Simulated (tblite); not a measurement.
**Geometry relaxation, with input and output: C4H12F2OSi2 (part 1 of 4)**

C4H12F2OSi2, computed with GFN2-xTB geometry optimisation, gas phase (tblite 0.8.0).

It belongs to a series of runs on one base structure; here: constitutional isomer.

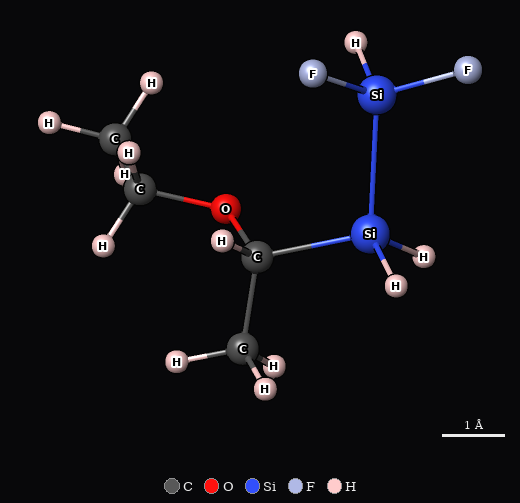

**Figure 1.** The input geometry (ball-and-stick view, seen at a tilt).

**Input file**
```
{"job": {"kind": "relax", "xc": "GFN2-xTB", "basis": "xTB"}, "charge": 0, "multiplicity": 1}
C     -2.515400     1.628100     0.038100
C     -1.719200     0.453600     0.524700
O     -0.645400     0.209900    -0.390000
C      0.186600    -0.891500    -0.042000
C     -0.426200    -2.180700    -0.609900
Si     2.007200    -0.665900    -0.578600
Si     2.745800     1.266000     0.447200
F      4.320300     1.483300     0.187500
F      2.524300     1.153800     2.039600
H     -2.939200     1.425600    -0.950800
H     -3.350700     1.852100     0.721100
H     -1.895000     2.516700    -0.052500
H     -1.300300     0.677300     1.530800
H     -2.352100    -0.434500     0.607900
H      0.214200    -0.983500     1.061900
H     -1.440600    -2.339000    -0.222100
H     -0.511500    -2.107300    -1.705000
H      0.170300    -3.069900    -0.372800
H      2.100800    -0.587400    -2.059400
H      2.799400    -1.860100    -0.135500
H      2.017600     2.470300    -0.040500
```

The first line tells a small driver script what to run in tblite; the rest is the geometry in Å.

Machine: 1 CPU thread, shared host.

Run as:
```bash
OMP_NUM_THREADS=1 python <driver script> task.json out
```

**Log**
```
step      E/eV     max force
  0    -864.87749    1.040
  1    -864.94322    0.605
  2    -864.98621    0.466
  3    -865.01188    0.469
  4    -865.03950    0.513
  5    -865.05672    0.406
  6    -865.07080    0.312
  7    -865.08287    0.318
  8    -865.09332    0.338
  9    -865.10082    0.301
 10    -865.10683    0.207
 11    -865.11195    0.178
 12    -865.11591    0.143
 13    -865.11898    0.160
 14    -865.12186    0.137
 15    -865.12479    0.179
 16    -865.12743    0.143
 17    -865.12953    0.114
 18    -865.13136    0.111
 19    -865.13346    0.138
 20    -865.13599    0.156
 21    -865.13855    0.126
 22    -865.14081    0.117
 23    -865.14286    0.091
 24    -865.14480    0.120
 25    -865.14650    0.095
 26    -865.14787    0.087
 27    -865.14909    0.077
 28    -865.15047    0.083
 29    -865.15209    0.091
 30    -865.15360    0.073
 31    -865.15465    0.059
 32    -865.15534    0.068
 33    -865.15592    0.057
 34    -865.15650    0.066
 35    -865.15706    0.059
 36    -865.15755    0.051
 37    -865.15805    0.055
 38    -865.15873    0.062
 39    -865.15958    0.086
 40    -865.16032    0.076
 41    -865.16076    0.039
 42    -865.16101    0.028
 43    -865.16125    0.034
 44    -865.16155    0.044
 45    -865.16186    0.042
 46    -865.16214    0.045
 47    -865.16242    0.037
 48    -865.16273    0.048
 49    -865.16305    0.049
 50    -865.16333    0.034
 51    -865.16358    0.032
 52    -865.16385    0.034
 53    -865.16417    0.044
 54    -865.16447    0.041
 55    -865.16471    0.036
 56    -865.16492    0.031
 57    -865.16517    0.046
 58    -865.16549    0.054
 59    -865.16583    0.053
 60    -865.16618    0.064
 61    -865.16662    0.071
 62    -865.16729    0.081
 63    -865.16824    0.110
 64    -865.16930    0.097
 65    -865.17015    0.050
 66    -865.17072    0.042
 67    -865.17118    0.048
 68    -865.17164    0.048
 69    -865.17206    0.041
 70    -865.17245    0.051
 71    -865.17285    0.057
 72    -865.17329    0.055
 73    -865.17378    0.050
 74    -865.17423    0.046
 75    -865.17457    0.035
 76    -865.17482    0.041
 77    -865.17507    0.041
 78    -865.17531    0.040
 79    -865.17560    0.042
 80    -865.17583    0.043
 81    -865.17607    0.041
 82    -865.17623    0.031
 83    -865.17637    0.024
 84    -865.17652    0.036
 85    -865.17670    0.036
 86    -865.17688    0.028
 87    -865.17705    0.030
 88    -865.17724    0.034
 89    -865.17747    0.045
 90    -865.17774    0.041
 91    -865.17799    0.028
 92    -865.17826    0.033
 93    -865.17859    0.038
 94    -865.17900    0.048
 95    -865.17947    0.052
 96    -865.17998    0.055
 97    -865.18044    0.066
 98    -865.18086    0.064
 99    -865.18130    0.048
100    -865.18179    0.034
101    -865.18201    0.030
102    -865.18247    0.040
103    -865.18279    0.036
104    -865.18302    0.027
105    -865.18316    0.028
106    -865.18333    0.026
107    -865.18358    0.032
108    -865.18389    0.038
109    -865.18418    0.041
110    -865.18440    0.033
111    -865.18456    0.031
112    -865.18473    0.028
113    -865.18494    0.030
114    -865.18514    0.036
115    -865.18536    0.033
116    -865.18563    0.032
117    -865.18598    0.038
118    -865.18631    0.039
119    -865.18659    0.051
120    -865.18680    0.053
121    -865.18715    0.049
122    -865.18774    0.039
123    -865.18850    0.039
124    -865.18881    0.038
125    -865.18902    0.039
126    -865.18920    0.036
127    -865.18943    0.030
128    -865.18970    0.030
129    -865.18998    0.036
130    -865.19019    0.034
131    -865.19038    0.041
132    -865.19058    0.037
133    -865.19104    0.037
134    -865.19128    0.042
135    -865.19172    0.039
136    -865.19212    0.049
137    -865.19263    0.073
138    -865.19312    0.075
139    -865.19330    0.080
140    -865.19377    0.042
141    -865.19398    0.030
142    -865.19424    0.034
143    -865.19439    0.035
144    -865.19473    0.039
145    -865.19504    0.046
146    -865.19543    0.051
147    -865.19581    0.050
148    -865.19616    0.048
149    -865.19650    0.048
150    -865.19679    0.040
151    -865.19704    0.034
152    -865.19722    0.035
153    -865.19746    0.037
154    -865.19772    0.044
155    -865.19796    0.031
156    -865.19812    0.035
157    -865.19825    0.042
158    -865.19839    0.030
159    -865.19858    0.030
160    -865.19870    0.022
161    -865.19886    0.021
162    -865.19898    0.020
163    -865.19911    0.023
164    -865.19925    0.027
165    -865.19942    0.027
166    -865.19955    0.024
167    -865.19964    0.020
168    -865.19970    0.016
169    -865.19975    0.016
170    -865.19980    0.018
171    -865.19986    0.016
172    -865.19991    0.016
173    -865.19994    0.015
174    -865.19997    0.013
175    -865.19999    0.011
176    -865.20002    0.012
177    -865.20006    0.015
178    -865.20013    0.019
179    -865.20022    0.025
180    -865.20033    0.031
181    -865.20047    0.033
182    -865.20065    0.041
183    -865.20090    0.042
184    -865.20121    0.036
185    -865.20158    0.036
186    -865.20197    0.036
187    -865.20239    0.039
188    -865.20284    0.046
189    -865.20331    0.043
190    -865.20365    0.032
191    -865.20380    0.027
192    -865.20386    0.028
193    -865.20392    0.018
194    -865.20398    0.018
195    -865.20403    0.017
196    -865.20409    0.016
197    -865.20415    0.015
198    -865.20422    0.017
199    -865.20431    0.017
200    -865.20439    0.014
201    -865.20446    0.017
202    -865.20455    0.021
203    -865.20467    0.024
204    -865.20484    0.035
205    -865.20502    0.038
206    -865.20522    0.033
207    -865.20545    0.037
208    -865.20571    0.041
209    -865.20601    0.052
210    -865.20628    0.040
211    -865.20649    0.024
212    -865.20660    0.022
213    -865.20672    0.018
214    -865.20681    0.020
215    -865.20689    0.018
216    -865.20694    0.013
217    -865.20698    0.015
218    -865.20702    0.016
219    -865.20704    0.011
220    -865.20706    0.008
```

**Trajectory as extended XYZ (Å, eV, eV/Å), 39 of the 221 frames kept, from step=0 to step=220**
```
21
Properties=species:S:1:pos:R:3:forces:R:3 step=0 energy=-864.87749
C    -2.5154    1.6281    0.0381   -0.7740   0.5480  -0.3040
C    -1.7192    0.4536    0.5247    0.8100  -0.1720   0.1190
O    -0.6454    0.2099   -0.3900    0.1310   0.2910   0.3860
C     0.1866   -0.8915   -0.0420   -0.4630  -0.7490   0.1620
C    -0.4262   -2.1807   -0.6099   -0.1660  -0.2770  -0.2500
Si    2.0072   -0.6659   -0.5786    0.4620   0.1760  -0.1760
Si    2.7458    1.2660    0.4472   -0.7500   0.0650  -0.7180
F     4.3203    1.4833    0.1875   -0.3250   0.0770   0.3160
F     2.5243    1.1538    2.0396    0.3030   0.2330  -0.2570
H    -2.9392    1.4256   -0.9508    0.1060  -0.0360   0.1770
H    -3.3507    1.8521    0.7211    0.3850  -0.1520  -0.1930
H    -1.8950    2.5167   -0.0525    0.0630  -0.0580   0.0720
H    -1.3003    0.6773    1.5308   -0.0620  -0.1340  -0.2680
H    -2.3521   -0.4345    0.6079   -0.0680  -0.0960   0.0050
H     0.2142   -0.9835    1.0619   -0.1190  -0.0010  -0.0990
H    -1.4406   -2.3390   -0.2221    0.2490   0.0230  -0.0340
H    -0.5115   -2.1073   -1.7050    0.1180   0.0380   0.4030
H     0.1703   -3.0699   -0.3728   -0.0870   0.3580   0.0050
H     2.1008   -0.5874   -2.0594   -0.0340  -0.0590   0.3220
H     2.7994   -1.8601   -0.1355   -0.3580   0.2170  -0.1720
H     2.0176    2.4703   -0.0405    0.5760  -0.2910   0.5040
21
Properties=species:S:1:pos:R:3:forces:R:3 step=6 energy=-865.07080
C    -2.5118    1.6344    0.0206   -0.0530   0.0670  -0.0220
C    -1.6877    0.4583    0.5150    0.1840  -0.0070   0.0410
O    -0.5825    0.2291   -0.3500   -0.0960   0.0700   0.0060
C     0.1746   -0.9346   -0.0269   -0.2050  -0.0570   0.1260
C    -0.4448   -2.1961   -0.6136   -0.0170  -0.0280  -0.0140
Si    1.9805   -0.6706   -0.5894    0.0260  -0.0400  -0.0900
Si    2.6749    1.2530    0.3817   -0.0580   0.3060   0.0200
F     4.2504    1.4945    0.2447    0.1640  -0.0280  -0.0820
F     2.5811    1.1980    1.9787   -0.0460  -0.0240   0.1980
H    -2.9376    1.4176   -0.9583    0.0910   0.0230   0.0580
H    -3.3257    1.8344    0.7193    0.1090  -0.0630  -0.0650
H    -1.8883    2.5218   -0.0498    0.0000  -0.0150  -0.0580
H    -1.2983    0.6677    1.5241   -0.0170   0.0370   0.0450
H    -2.3321   -0.4287    0.5936    0.0870  -0.0530  -0.1290
H     0.1865   -1.0188    1.0707   -0.0100  -0.1500   0.1070
H    -1.4488   -2.3590   -0.2204    0.0500  -0.0620  -0.0790
H    -0.4990   -2.1020   -1.6974   -0.0380  -0.0390   0.0810
H     0.1773   -3.0526   -0.3638   -0.0710  -0.0050  -0.0180
H     2.0951   -0.5986   -2.0445   -0.0690  -0.0310  -0.1360
H     2.7483   -1.8475   -0.1618    0.0000  -0.1500   0.0050
H     2.0789    2.5167    0.0269   -0.0340   0.2470   0.0070
21
Properties=species:S:1:pos:R:3:forces:R:3 step=12 energy=-865.11591
C    -2.4918    1.6378    0.0135    0.0480  -0.0430   0.0000
C    -1.6646    0.4668    0.5184    0.0530  -0.0520  -0.0160
O    -0.5512    0.2322   -0.3223    0.0830   0.0140  -0.0080
C     0.1653   -0.9599   -0.0006    0.0770   0.0670   0.0070
C    -0.4589   -2.2075   -0.6109    0.0360   0.0090  -0.0030
Si    1.9745   -0.6598   -0.5938   -0.1270  -0.0100   0.0650
Si    2.6468    1.3122    0.3766    0.0050  -0.0720  -0.0070
F     4.2378    1.4880    0.2364   -0.0010   0.0000  -0.0980
F     2.5839    1.2144    1.9799   -0.0850   0.0140   0.0110
H    -2.9116    1.4140   -0.9630    0.0290  -0.0090  -0.0250
H    -3.3026    1.8172    0.7151    0.0010   0.0520  -0.0300
H    -1.8783    2.5301   -0.0667    0.0170   0.0010   0.0120
H    -1.3009    0.6745    1.5382   -0.0330  -0.0100   0.0140
H    -2.2916   -0.4340    0.5540   -0.0450   0.0080   0.0500
H     0.1625   -1.0747    1.0973    0.0330  -0.0180  -0.0260
H    -1.4629   -2.3947   -0.2372   -0.0440   0.0160   0.0250
H    -0.5061   -2.1080   -1.6899   -0.0090   0.0100  -0.0760
H     0.1639   -3.0598   -0.3635    0.0100  -0.1120  -0.0110
H     2.0612   -0.6158   -2.0656   -0.0730   0.0120   0.1140
H     2.7172   -1.8728   -0.1802    0.0110   0.0840  -0.0300
H     2.0986    2.6168    0.0638    0.0140   0.0400   0.0320
21
Properties=species:S:1:pos:R:3:forces:R:3 step=17 energy=-865.12953
C    -2.4733    1.6334    0.0075    0.0080   0.0260  -0.0240
C    -1.6500    0.4624    0.5194   -0.0720   0.0340   0.0380
O    -0.5247    0.2331   -0.3056   -0.0780  -0.0730   0.0410
C     0.1697   -0.9727    0.0086   -0.0260  -0.0470   0.0240
C    -0.4588   -2.2159   -0.6148   -0.0240   0.0080  -0.0020
Si    1.9594   -0.6479   -0.5750    0.0420  -0.0020  -0.0040
Si    2.6373    1.3280    0.3773   -0.0310  -0.0030  -0.0080
F     4.2279    1.4821    0.1946   -0.0580  -0.0080   0.0030
F     2.5523    1.2237    1.9808    0.0180   0.0250  -0.0320
H    -2.8868    1.4087   -0.9713    0.0260  -0.0110  -0.0330
H    -3.2895    1.8248    0.7002    0.0020  -0.0120  -0.0190
H    -1.8649    2.5295   -0.0699    0.0700  -0.0150  -0.0030
H    -1.3093    0.6713    1.5464    0.0320  -0.0170   0.0130
H    -2.2845   -0.4346    0.5525    0.0230   0.0060  -0.0080
H     0.1648   -1.0988    1.1028   -0.0100  -0.0230   0.0370
H    -1.4661   -2.3976   -0.2412    0.0040   0.0290   0.0020
H    -0.5105   -2.1084   -1.6955    0.0260   0.0090   0.0170
H     0.1510   -3.0845   -0.3736   -0.0160   0.0530  -0.0370
H     2.0175   -0.6159   -2.0396   -0.0470   0.0580  -0.0580
H     2.7143   -1.8563   -0.1944    0.0950  -0.0030   0.0400
H     2.1154    2.6526    0.0903    0.0170  -0.0330   0.0110
21
Properties=species:S:1:pos:R:3:forces:R:3 step=23 energy=-865.14286
C    -2.4455    1.6347   -0.0064    0.0190  -0.0350   0.0200
C    -1.6501    0.4570    0.5362    0.0350  -0.0310  -0.0200
O    -0.5214    0.2083   -0.2780    0.0480   0.0530   0.0110
C     0.1706   -0.9991    0.0353   -0.0650  -0.0490  -0.0120
C    -0.4668   -2.2202   -0.6178    0.0020  -0.0370  -0.0010
Si    1.9502   -0.6502   -0.5648   -0.0030  -0.0050  -0.0280
Si    2.6068    1.3366    0.3703   -0.0020   0.0490   0.0100
F     4.1940    1.4709    0.1508    0.0250  -0.0140   0.0350
F     2.5296    1.2467    1.9745    0.0450  -0.0150   0.0260
H    -2.8381    1.4013   -0.9945    0.0630   0.0250   0.0470
H    -3.2766    1.8365    0.6669    0.0370   0.0370  -0.0570
H    -1.8144    2.5179   -0.0766   -0.0240  -0.0520   0.0020
H    -1.3101    0.6634    1.5654   -0.0460   0.0050  -0.0270
H    -2.2874   -0.4366    0.5585   -0.0580   0.0100   0.0530
H     0.1593   -1.1422    1.1276   -0.0180  -0.0020  -0.0050
H    -1.4783   -2.3885   -0.2460    0.0480  -0.0240  -0.0610
H    -0.5052   -2.0951   -1.6984   -0.0300   0.0530   0.0670
H     0.1342   -3.0989   -0.3989   -0.0270  -0.0120   0.0310
H     1.9422   -0.5815   -2.0320    0.0040   0.0030  -0.0030
H     2.7645   -1.8275   -0.1915    0.0130   0.0410  -0.0310
H     2.1337    2.6836    0.1191   -0.0680   0.0000  -0.0570
21
Properties=species:S:1:pos:R:3:forces:R:3 step=29 energy=-865.15209
C    -2.4169    1.6292   -0.0153    0.0040   0.0300  -0.0080
C    -1.6501    0.4473    0.5485    0.0250  -0.0200   0.0260
O    -0.5125    0.1927   -0.2488   -0.0120  -0.0050  -0.0460
C     0.1659   -1.0247    0.0546    0.0590   0.0500   0.0320
C    -0.4724   -2.2299   -0.6183   -0.0140   0.0170   0.0050
Si    1.9374   -0.6421   -0.5608   -0.0120   0.0010  -0.0100
Si    2.5865    1.3522    0.3695    0.0070  -0.0380   0.0020
F     4.1750    1.4597    0.1421    0.0120   0.0320   0.0140
F     2.5387    1.2587    1.9747    0.0100   0.0150   0.0150
H    -2.7832    1.3979   -1.0106    0.0030  -0.0090  -0.0430
H    -3.2594    1.8580    0.6299   -0.0370   0.0050   0.0150
H    -1.7716    2.4988   -0.0764    0.0560   0.0450  -0.0070
H    -1.3241    0.6580    1.5777    0.0010   0.0280   0.0800
H    -2.3025   -0.4344    0.5788   -0.0180  -0.0460  -0.0270
H     0.1485   -1.1739    1.1440    0.0160  -0.0320   0.0390
H    -1.4864   -2.3989   -0.2655   -0.0790  -0.0200   0.0400
H    -0.5095   -2.0670   -1.6906    0.0270  -0.0420  -0.0620
H     0.1153   -3.1178   -0.4066    0.0240  -0.0220  -0.0350
H     1.8938   -0.5568   -2.0295    0.0120  -0.0140   0.0480
H     2.8067   -1.7879   -0.2076   -0.0470   0.0380  -0.0530
H     2.1118    2.6977    0.1099   -0.0380  -0.0130  -0.0270
21
Properties=species:S:1:pos:R:3:forces:R:3 step=35 energy=-865.15706
C    -2.3966    1.6320   -0.0203    0.0030   0.0050  -0.0100
C    -1.6508    0.4428    0.5624   -0.0250   0.0220  -0.0020
O    -0.5119    0.1820   -0.2307    0.0070  -0.0150   0.0550
C     0.1634   -1.0385    0.0701    0.0140  -0.0040  -0.0100
C    -0.4796   -2.2355   -0.6184    0.0200  -0.0050  -0.0030
Si    1.9245   -0.6320   -0.5562   -0.0030   0.0020   0.0090
Si    2.5800    1.3567    0.3734    0.0000  -0.0030   0.0100
F     4.1678    1.4687    0.1430   -0.0150   0.0390   0.0010
F     2.5472    1.2724    1.9795   -0.0070   0.0250  -0.0030
H    -2.7439    1.3974   -1.0226    0.0060  -0.0040  -0.0160
H    -3.2520    1.8735    0.6045    0.0080   0.0110   0.0040
H    -1.7366    2.4932   -0.0773    0.0030   0.0010   0.0210
H    -1.3358    0.6591    1.5971   -0.0050  -0.0240  -0.0210
H    -2.3097   -0.4373    0.5834    0.0160   0.0340   0.0040
H     0.1495   -1.1991    1.1596   -0.0080  -0.0050  -0.0320
H    -1.4974   -2.4068   -0.2696    0.0150   0.0010  -0.0020
H    -0.5054   -2.0671   -1.6917   -0.0240   0.0070  -0.0060
H     0.1066   -3.1287   -0.4233    0.0100  -0.0150   0.0280
H     1.8704   -0.5467   -2.0206   -0.0110   0.0140  -0.0270
H     2.8176   -1.7609   -0.2366    0.0010  -0.0590  -0.0040
H     2.0840    2.6918    0.0937   -0.0040  -0.0250   0.0040
```

Timing: the GFN2-xTB geometry optimisation behind this (21 atoms in its input) took 1.8 s of wall time on one thread of Arm Neoverse V2, with a peak memory of 0.19 GiB. The machine was shared with other jobs, which can slow a run.
